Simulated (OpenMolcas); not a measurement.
# CH2BFN− (SMILES N#C[BH2-]F) at 6 levels

We compute a comparison of 6 runs (HF/STO-3G, M06-L/pcseg-0, B3LYP/6-31G*, PBE0/def2-SVP, CISD/ANO-XS-VDZP) of CH2BFN−. 

The calculation is run with OpenMolcas 26.06.

6 further runs of the same task are left out: 2 that didn't finish, 4 set aside as unsound or not needed.

## Step 1: The molecule

CH2BFN−: 6 atoms, total charge -1, spin state singlet. As SMILES, `N#C[BH2-]F`. The shape is that of a GFN2-xTB optimisation.

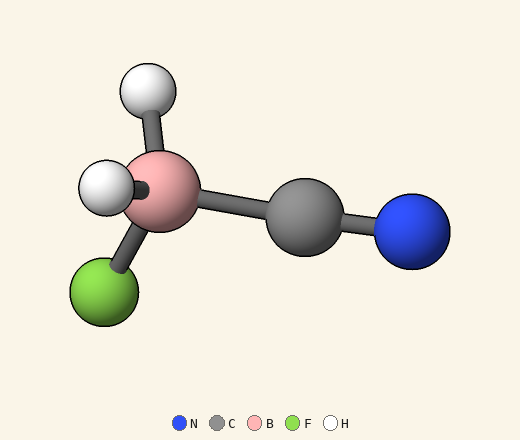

Viewed from a chosen angle; nitrogen blue, carbon grey, boron pink, fluorine green, hydrogen white.

## Step 2: Energy and gradient at HF/STO-3G (run 1)

Input file mol.xyz:

```xyz
6

N      0.722410    -1.937290     0.820490
C      0.334710    -0.937190     0.389970
B     -0.120860     0.456860    -0.171960
F     -1.451330     0.359680    -0.727330
H      0.651130     0.794000    -1.057090
H     -0.136070     1.263930     0.745910
```

Input file run.input:

```
&GATEWAY
BasLib
$CurrDir
Coord
mol.xyz
Basis
STO-3G
Group
NoSym
&SEWARD
&SCF
Charge
-1
Thresholds
1e-10 1e-07 1e-07 1e-05
PrOrbitals
1 1
&ALASKA
```

The basis set STO-3G is read from a file made from the Basis Set Exchange's data (not shown).

Command:

```sh
$ export MOLCAS_MEM=1860
$ pymolcas run.input > run.log
```

Standard output:

```text
--- Start Module: gateway ---
[...]
--- Stop Module: gateway /rc=_RC_ALL_IS_WELL_ ---
[...]
      Basis functions           22
[...]
--- Start Module: scf ---
[...]
       Convergence after  16 Iterations
[...]
::    Total SCF energy                               -214.6664345399
[...]
      Total spin, S                                     0.0000000000
[...]
      Total electronic charge=   30.000000
      Total            charge=   -1.000000
[...]
      Dipole Moment (debye):
      Origin of the operator (angstrom)=   -0.2456   -0.4211    0.0025
                   X= -9.8994E-01               Y= -5.5077E-01               Z= -2.8998E-01           Total=  1.1694E+00
      Center of Charge (angstrom)
[...]
--- Stop Module: scf /rc=_RC_ALL_IS_WELL_ ---
--- Start Module: alaska ---
[...]
 *              Molecular gradients               *
 **************************************************
  Irreducible representation: a
 ------------------------------------------------------------------------------------------
                              X                       Y                       Z
 ------------------------------------------------------------------------------------------
  N1                1.87892577531645E-03    6.91006816134987E-04    6.78386476733017E-04
  C2               -1.49553886497213E-02    2.36428399639923E-02   -1.27788988494122E-02
  B3                3.70524261773189E-02   -4.44670915203353E-02    2.76080986614868E-02
  F4               -2.49779885629255E-02   -2.53332039646503E-04   -1.08175507547550E-02
  H5                8.44273660833261E-03    5.38372530302644E-03   -2.05586754410314E-02
  H6               -7.44071134831248E-03    1.50028514768530E-02    1.58686399069521E-02
 ------------------------------------------------------------------------------------------
--- Stop Module: alaska /rc=_RC_ALL_IS_WELL_ ---
[...]
```

It took 2 s on 1 thread of Arm Neoverse V1, shared host; peak memory 0.37 GiB.

## Step 3: Energy and one-electron properties at M06-L/pcseg-0 (RICD fitting) (run 2)

Input file test.inp:

```
&GATEWAY
 BasLib = $CurrDir
 Coord
 6
 angstrom
 N        0.722410      -1.937290       0.820490
 C        0.334710      -0.937190       0.389970
 B       -0.120860       0.456860      -0.171960
 F       -1.451330       0.359680      -0.727330
 H        0.651130       0.794000      -1.057090
 H       -0.136070       1.263930       0.745910
 Basis = pcseg-0
 Group = NoSym
 RICD
 aCD

&SEWARD
 GridInput
 Grid=UltraFine
 End of Grid

&SCF
 Charge = -1
 KSDFT = M06L
 PrOrbitals = 1 1

&LOCALISATION
 Pipek-Mezey
```

The basis set pcseg-0 is read from a file made from the Basis Set Exchange's data (not shown).

Command:

```sh
$ export MOLCAS_MEM=1860
$ pymolcas test.inp > test.log
```

Standard output:

```text
--- Start Module: gateway ---
[...]
--- Stop Module: gateway /rc=_RC_ALL_IS_WELL_ ---
[...]
      Basis functions           40
[...]
--- Start Module: scf ---
[...]
       Convergence after  18 Iterations
[...]
::    Total KS-DFT energy                            -218.2114154408
[...]
      Total spin, S                                     0.0000000000
[...]
      Total electronic charge=   30.000000
      Total            charge=   -1.000000
[...]
      Dipole Moment (debye):
      Origin of the operator (angstrom)=   -0.2456   -0.4211    0.0025
                   X= -9.5569E-01               Y= -2.8179E-01               Z= -3.4536E-01           Total=  1.0545E+00
      Center of Charge (angstrom)
[...]
--- Stop Module: scf /rc=_RC_ALL_IS_WELL_ ---
[...]
--- Start Module: localisation ---
[...]
--- Stop Module: localisation /rc=_RC_ALL_IS_WELL_ ---
[...]
```

Run time: 14 s. Hardware: 1 thread of Arm Neoverse V1, shared host; peak memory 0.24 GiB.

Atomic charges (e):

| atom | Mulliken |
| --- | --- |
| N1 | -0.549 |
| C2 | -0.100 |
| B3 | +0.536 |
| F4 | -0.461 |
| H5 | -0.213 |
| H6 | -0.213 |

Run 3 isn't shown in full; the table further down has it.

## Step 4: Energy and forces at B3LYP/6-31G(d) (Cartesian functions) (run 4)

mol.xyz is that of step 2.

Input file job.inp:

```
* CH2BFN Kohn-Sham DFT
>>> EXPORT MOLCAS_PRINT=2

&GATEWAY
  BasLib
  $CurrDir
  Coord
  mol.xyz
  Basis
  6-31Gs
  Group
  NoSym

&SEWARD
  GridInput
  Grid=UltraFine
  End of Grid

&SCF
  Charge
  -1
  KSDFT
  B3LYP
  Thresholds
  1e-10 1e-07 1e-07 1e-05
  PrOrbitals
  1 1

&ALASKA
```

The basis set 6-31G* is read from a file made from the Basis Set Exchange's data (not shown).

Command:

```sh
$ export MOLCAS_MEM=1860
$ pymolcas job.inp > job.log
```

Standard output:

```text
--- Start Module: gateway ---
[...]
--- Stop Module: gateway /rc=_RC_ALL_IS_WELL_ ---
[...]
      Basis functions           64
[...]
--- Start Module: scf ---
[...]
       Convergence after  21 Iterations
[...]
::    Total KS-DFT energy                            -218.8442404358
[...]
      Total spin, S                                     0.0000000000
[...]
      Total electronic charge=   30.000000
      Total            charge=   -1.000000
[...]
      Dipole Moment (debye):
      Origin of the operator (angstrom)=   -0.2456   -0.4211    0.0025
                   X= -9.6895E-01               Y= -6.5331E-02               Z= -4.0764E-01           Total=  1.0532E+00
      Center of Charge (angstrom)
[...]
--- Stop Module: scf /rc=_RC_ALL_IS_WELL_ ---
[...]
--- Start Module: alaska ---
[...]
 *              Molecular gradients               *
 **************************************************
  Irreducible representation: a
 ------------------------------------------------------------------------------------------
                              X                       Y                       Z
 ------------------------------------------------------------------------------------------
  N1               -8.83856431954477E-03    2.61125259283972E-02   -1.06476300613059E-02
  C2                1.21325165181174E-03   -1.20597390585164E-02    3.61617772843825E-03
  B3                1.89491755334013E-02   -1.33862693098044E-02    1.16446071260521E-02
  F4                1.36062787126079E-03    2.42876468549524E-03   -2.34473523086365E-05
  H5               -7.39751638779107E-03   -9.72072461843276E-04    1.01222209002882E-04
  H6               -5.28697434916023E-03   -2.12320978363811E-03   -4.69092964987561E-03
 ------------------------------------------------------------------------------------------
--- Stop Module: alaska /rc=_RC_ALL_IS_WELL_ ---
[...]
```

Wall time 23 s (1 thread of Arm Neoverse V1, shared host); peak memory 0.4 GiB.

Run 5 isn't shown in full; the table further down has it.

## Step 5: A single-point energy at CISD/ANO-XS-VDZP (DKH2) (run 6)

Input file mol.inp:

```
* CH2BFN CISD

&GATEWAY
  Coord
  6
  angstrom
  N        0.722410      -1.937290       0.820490
  C        0.334710      -0.937190       0.389970
  B       -0.120860       0.456860      -0.171960
  F       -1.451330       0.359680      -0.727330
  H        0.651130       0.794000      -1.057090
  H       -0.136070       1.263930       0.745910
  Basis=ANO-XS-VDZP
  Group=NoSym

&SEWARD
  Relativistic=R02E00

&SCF
  Charge=-1
  PrOrbitals=1 1

&MOTRA
  Frozen=4

&GUGA
  Electrons=22
  Spin=1
  Inactive=11
  Active=0
  CIAll=1

&CPF
  SDCI
```

Command:

```sh
$ export MOLCAS_MEM=1860
$ pymolcas mol.inp > mol.log
```

Standard output:

```text
--- Start Module: gateway ---
[...]
--- Stop Module: gateway /rc=_RC_ALL_IS_WELL_ ---
[...]
      Basis functions           66
[...]
       Convergence after  15 Iterations
[...]
::    Total SCF energy                               -217.8169385704
[...]
      Total spin, S                                     0.0000000000
[...]
      *** WARNING: Default frozen orbitals is overwritten by user input.
      *** Default values:   4
[...]
--- Start Module: guga ---
[...]
--- Stop Module: guga /rc=_RC_ALL_IS_WELL_ ---
--- Start Module: cpf ---
[...]
      Active orbitals                            0       0
[...]
      Spin quantum number                      0.0
[...]
     FINAL CI ENERGY          -218.32326224
     FINAL CORRELATION ENERGY   -0.50632367  REFERENCE ENERGY    -217.81693857
[...]
     REL. CI ENERGY           -218.32326224
[...]
      Total electronic charge=   30.000000
      Total            charge=   -1.000000
[...]
      Dipole Moment (debye):
      Origin of the operator (angstrom)=   -0.2456   -0.4211    0.0025
                   X= -6.7222E-01               Y= -1.7213E-01               Z= -2.5039E-01           Total=  7.3771E-01
      Quadrupole Moment (debye*angstrom):
[...]
--- Stop Module: cpf /rc=_RC_ALL_IS_WELL_ ---
[...]
```

Run time: 9 s. Hardware: 1 thread of Arm Neoverse V1, shared host; peak memory 0.41 GiB.

## Step 6: All runs side by side

| run | level | integral approximation | task | energy (Eh) | HOMO energy (eV) | LUMO energy (eV) | HOMO–LUMO gap (eV) | wall time |
| --- | --- | --- | --- | --- | --- | --- | --- | --- |
| 1 | HF/STO-3G | none | gradient | -214.666435 | -2.23 | 16.49 | 18.73 | 2 s |
| 2 | M06-L/pcseg-0 (RICD fitting) | RICD aCD | properties | -218.211415 | -1.11 | 5.38 | 6.49 | 14 s |
| 3 | B3LYP/6-31G* (spherical functions) | none | gradient | -218.839736 | -1.72 | 6.39 | 8.11 | 23 s |
| 4 | B3LYP/6-31G* (Cartesian functions) | none | gradient | -218.844240 | -1.72 | 6.37 | 8.10 | 23 s |
| 5 | PBE0/def2-SVP | none | gradient | -218.435317 | -2.21 | 6.25 | 8.45 | 22 s |
| 6 | CISD/ANO-XS-VDZP (DKH2) | none | energy | -218.323262 | -5.70 | 10.31 | 16.01 | 9 s |

## Step 7: Outcome

| quantity | value |
| --- | --- |
| run 6: total energy | -218.32326 Eh |
| run 6: HOMO energy (Hartree–Fock orbitals) | -5.70 eV |
| run 6: LUMO energy (Hartree–Fock orbitals) | 10.31 eV |
| run 6: HOMO–LUMO gap (to an unbound level, set by the basis) | 16.01 eV |
| run 6: correlation energy (4 core orbitals frozen) | -506.3 mEh |

In words: Over runs 1, 2, 3, 4, 5 the HOMO–LUMO gap runs from 6.49 eV (M06-L/pcseg-0) to 18.73 eV (HF/STO-3G). The two ends differ in method and basis. The empty levels of an anion lie above zero and hang on the basis. Totals of different functionals can't be ranked against each other. In run 1 the basis is minimal, so the values are rough. All runs together took 93 s, the longest 23 s.
